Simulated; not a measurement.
# Os3Pt2: from a guess to a relaxed structure, part 2 of 2

Aim: relax a trial structure of Os3Pt2 and see where it ends.

DFT PBE, scalar-relativistic, plane waves, PAW.

### Step 4. Spin check on a coarse mesh

The input, input.yaml:

```yaml
crystal:
  lattice:
    - [4.680928861, 0.0, 0.0]
    - [0.0, 4.680928861, 0.0]
    - [0.0, 0.0, 4.680928861]
  atoms:
    - { symbol: Os, position: [0.5, 0.0, 0.0], spin: 1.0 }
    - { symbol: Os, position: [0.0, 0.5, 0.0], spin: 1.0 }
    - { symbol: Os, position: [0.0, 0.0, 0.5], spin: 1.0 }
    - { symbol: Pt, position: [0.0, 0.0, 0.0] }
    - { symbol: Pt, position: [0.5, 0.5, 0.5] }
basis:
  ecutwfc: 420
kpoints:
  mp_grid: { grid: [4, 4, 4] }
hamiltonian:
  xc: pbe
scf:
  occupations: { method: gaussian, width: 0.1 }
  lower_state_search: "off"
output:
  forces: true
  stress: true
  eigenvalues: true
  populations: true
magnetization:
  spin_polarized: true
```

The run is started by

```bash
$ dft run input.yaml --threads 1 --pin off --max-ram 2560MiB --backend cpu --events-out ev --progress --plain --runs-dir out
```

Standard output, shortened:

```text
[...]
SCF converged after 14 iterations
Magnetization: 2.6061 μB (43.3030 up, 40.6970 down)
Absolute magnetization: 2.7496 μB (∫|ρ↑−ρ↓|, with the PAW one-centre terms)
Spin contamination: 0.0293 ħ² per cell (⟨S²⟩ above its minimum at these occupations)
Per-site moments (μB) at R_I (Å): [(0.657865828620642, 0.9654415775812499), (0.6578658286206428, 0.9654415775812499), (0.6578658286206414, 0.9654415775812499), (0.013165260657100861, 0.9654415775812499), (0.13581302836420453, 1.3653405726942804)]
Free energy (F): -59186.166808 eV
[...]
E sigma→0 (E₀):  -59186.150244 eV
Entropy (-TS):   -0.033127 eV (-6.625 meV/atom)
Fermi energy:    16.110572 eV
[...]
--- Forces (eV/Å), atoms counted from 1 ---
  atom   1  Os     0.00000000    -0.00000000    -0.00000000
  atom   2  Os     0.00000000    -0.00000000     0.00000000
  atom   3  Os     0.00000000     0.00000000    -0.00000000
  atom   4  Pt    -0.00000000    -0.00000000    -0.00000000
  atom   5  Pt     0.00000000     0.00000000     0.00000000
[...]
--- Stress (GPa, compression-positive) ---
        1.032621       0.000000       0.000000
        0.000000       1.032621       0.000000
        0.000000       0.000000       1.032621
  P = ⅓ Tr σ = 1.0326 GPa (10.326 kbar)
--- Band table (eV; the first three rows and the last of 20) ---
[...]
--- Löwdin populations: 5 sites ---
  site symbol       q [e]    m [muB]
     0     Os     15.8839     0.8457
     1     Os     15.8839     0.8457
     2     Os     15.8839     0.8457
     3     Pt     17.6195    -0.0055
     4     Pt     18.0291     0.1320
  spilling = 0.008330 (of n_electrons = 84.000000)
```

Run time: 3 s. Hardware: 1 thread of AMD EPYC 9R45 (Zen 5), shared host; peak memory 0.47 GiB.

Site by site:

| atom | moment in the atom's sphere (μB) | Löwdin electrons |
| --- | --- | --- |
| Os1 | 0.66 | 15.88 |
| Os2 | 0.66 | 15.88 |
| Os3 | 0.66 | 15.88 |
| Pt4 | 0.01 | 17.62 |
| Pt5 | 0.14 | 18.03 |

The Löwdin counts miss 0.70 of the 84 electrons, which the atomic orbitals do not span, so they are no charges.

The same cell is solved with trial moments on Os. The largest site moment that stays is 0.66 μB and the cell's total 2.61 μB. The workflow keeps spin only above 0.25 μB on a site, so spin is kept from here on.

### Step 5. Relaxation on the finer mesh

The end of the coarse run is made exact in the group found at a tolerance of 0.06 Å and reduced to its primitive cell.

The input, input.yaml:

```yaml
crystal:
  lattice:
    - [4.680928861, 0.0, 0.0]
    - [0.0, 4.680928861, 0.0]
    - [0.0, 0.0, 4.680928861]
  atoms:
    - { symbol: Os, position: [0.5, 0.0, 0.0], spin: 0.72 }
    - { symbol: Os, position: [0.0, 0.5, 0.0], spin: 0.72 }
    - { symbol: Os, position: [0.0, 0.0, 0.5], spin: 0.72 }
    - { symbol: Pt, position: [0.0, 0.0, 0.0] }
    - { symbol: Pt, position: [0.5, 0.5, 0.5], spin: 0.15 }
basis:
  ecutwfc: 420
kpoints:
  mp_grid: { grid: [8, 8, 8] }
hamiltonian:
  xc: pbe
scf:
  occupations: { method: gaussian, width: 0.1 }
output:
  forces: true
  stress: true
  eigenvalues: true
  populations: true
  write_density: true
  write_potential: true
  elf: true
  volumetric_format: npy
magnetization:
  spin_polarized: true
relax:
  adjacent_minimum: "off"
  f_tol: 0.01
  max_steps: 80
  cell: { stress_tol: 0.05 }
```

The run is started by

```bash
$ dft run input.yaml --threads 1 --pin off --max-ram 2560MiB --backend cpu --events-out ev --progress --plain --runs-dir out
```

Standard output, shortened:

```text
Warning: RAYON_NUM_THREADS=1 ignored (pool sized by the plan → 1); use --threads N
[...]
[... 4 set-up lines as earlier in the session ...]
[...]
Crystal: 5 atoms, lattice volume = 102.564 Å³
Basis set: ecut = 420 eV, 2007 PW (Γ), exchange–correlation on 64×64×64 points (8 copies of the dense FFT grid, shifted against one another)
Bands: 52, of which v1, the nominal top of the filled ones, is band 42 counted from 1 (41 counted from 0)
[... 1 set-up line as earlier in the session ...]
Space group: Pm-3m (ITA 221), of the structure as read, at distance tolerance 4.7e-5 Å
Magnetic group: BNS 221.92 (UNI 1594), of the structure as read, at distance tolerance 4.7e-5 Å
k-points: 35 of 512
[...]
Starting moments: Σ|m| = 2.31 μB on 4 of 5 sites
[...]
  F+E_penalty+E_count = -59186.06570949 eV   max|allowed force component| = 1.149e-29 eV/Å   (the final SCF, on the basis selected at the relaxed cell)
  cell:  # Å, volume = 103.7547 Å³
    - [4.69896912551277, 1.2197556314452493e-33, -1.925929944387236e-34]
    - [1.2839532962581571e-33, 4.69896912551277, 5.135813185032629e-34]
    - [-2.5679065925163143e-34, 5.135813185032629e-34, 4.69896912551277]
  atoms:
    - { symbol: Os, position: [0.5, 9.080649799905424e-37, -2.6786577568201665e-38] }
    - { symbol: Os, position: [-3.996557375200358e-36, 0.5, -2.678657756976523e-38] }
    - { symbol: Os, position: [-3.942984220041664e-36, 8.544918248630286e-37, 0.5] }
    - { symbol: Pt, position: [-2.0679237895083236e-36, 8.009186696762713e-37, -1.6071946548560168e-37] }
    - { symbol: Pt, position: [0.5, 0.5, 0.5] }
--- Löwdin populations: 5 sites ---
  site symbol       q [e]    m [muB]
     0     Os     15.8725     0.8642
     1     Os     15.8725     0.8642
     2     Os     15.8725     0.8642
     3     Pt     17.6442     0.0345
     4     Pt     18.0193     0.1680
  spilling = 0.008558 (of n_electrons = 84.000000)
```

Wall time 33 s (1 thread of AMD EPYC 9R45 (Zen 5), shared host); peak memory 0.62 GiB.

Step by step:

| step | energy from step 1 (eV/cell) | largest force component (eV/Å) | pressure (GPa) | volume (Å³) |
| --- | --- | --- | --- | --- |
| 1 | 0.0000 | 0.0000 | 1.73 | 102.56 |
| 2 | -0.0030 | 0.0000 | -1.06 | 104.49 |
| 3 | -0.0058 | 0.0000 | -0.03 | 103.75 |
| 4 | -0.0062 | 0.0000 | -0.04 | 103.75 |

Step 1 is the start. Step 4 repeats the geometry before it on a plane-wave basis chosen anew for that cell, so its energy need not be comparable with the rows above.

|  | before | after | change |
| --- | --- | --- | --- |
| a (Å) | 4.681 | 4.699 | +0.4 % |
| b (Å) | 4.681 | 4.699 | +0.4 % |
| c (Å) | 4.681 | 4.699 | +0.4 % |
| volume (Å³/atom) | 20.51 | 20.75 | +1.2 % |
| shortest distance (Å) | 2.340 | 2.349 | +0.4 % |
| space group (0.01 Å) | Pm-3m | Pm-3m | same |

Forces and stress were held to the start's 48 operations: a distortion of lower symmetry was not tested.

Per atom:

| atom | moment in the atom's sphere (μB) | Löwdin electrons |
| --- | --- | --- |
| Os1 | 0.67 | 15.87 |
| Os2 | 0.67 | 15.87 |
| Os3 | 0.67 | 15.87 |
| Pt4 | 0.05 | 17.64 |
| Pt5 | 0.18 | 18.02 |

The Löwdin counts miss 0.72 of the 84 electrons, which the atomic orbitals do not span, so they are no charges.

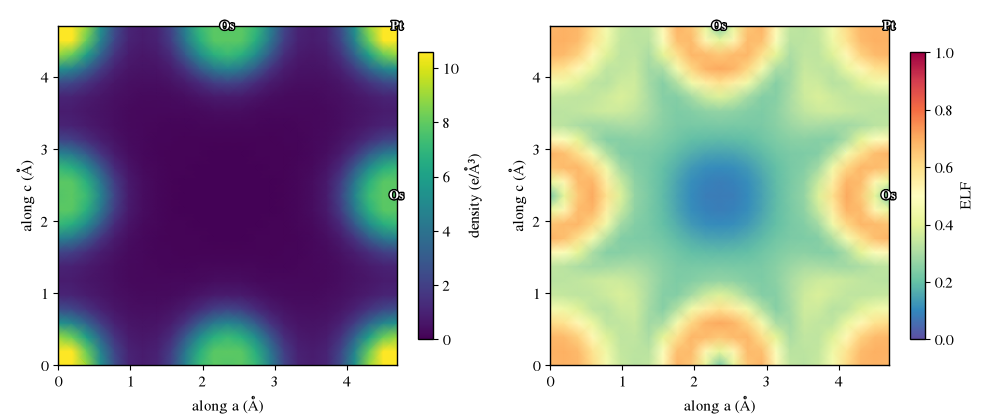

Density (left) and ELF (right) in a lattice plane of the grid's cell (edges 4.70 and 4.70 Å, at 0.000 of the third edge), which holds Os and Pt. Only atoms in the plane are labelled; the density scale stops at 10.58 e/Å³. Both are smooth fields of the valence electrons: close to the nuclei they are not physical.

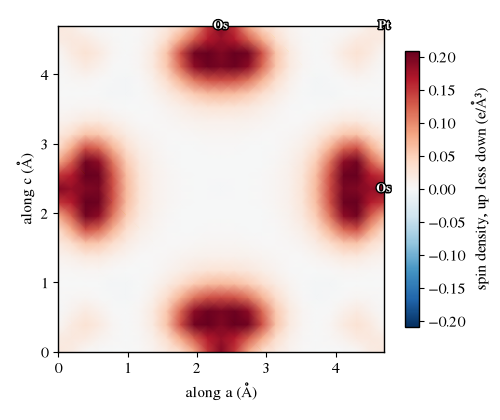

Spin density in a lattice plane of the grid's cell (edges 4.70 and 4.70 Å, at 0.000 of the third edge), which holds Os and Pt.

### Step 6. What came out

The summary covers parts 1 to 2. Changes of volume or cell count from the first structure of part 1.

| quantity | value |
| --- | --- |
| symmetry at the end (tolerance 0.05 Å) | space group Pm-3m (No. 221) |
| conventional cell | a = 4.699 Å, b = 4.699 Å, c = 4.699 Å, α = 90.00°, β = 90.00°, γ = 90.00° |
| volume | 20.75 Å³/atom |
| energy over the elements | +2.73 eV/atom |
| gap on the mesh | none (metal) |
| total moment | 2.73 μB/cell |

In words: The space group Pm-3m (No. 221) is kept, and the volume per atom grows by 40.0 % from the first guess. The formation energy is positive, so the separate elements lie lower. No finished test with a distortion of lower symmetry is shown, so the end may be a saddle point. The runs treat Os, Pt without spin-orbit coupling. Other magnetic orders were not searched.
